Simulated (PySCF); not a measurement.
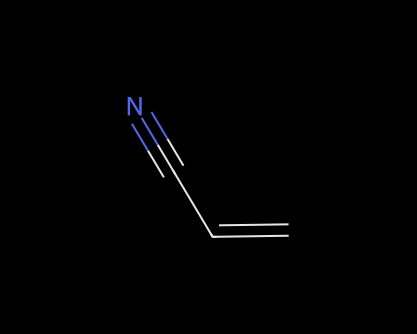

Simulated data, not a measurement (program: PySCF).

A structural formula.

Q: Give its SMILES.

A: C=CC#N

Q: What is the molecular formula?

A: C3H3N.

Q: An optimisation with PBE0-D3(BJ)/def2-SVP gave a structure of which point group?

A: Cs.

The PBE0-D3(BJ)/def2-SVP geometry optimisation behind this (7 atoms in its input) took 5.2 s of wall time on one thread of Intel Xeon at 2.6 GHz, with a peak memory of 0.3 GiB. The host was shared with other jobs, which can slow a run.
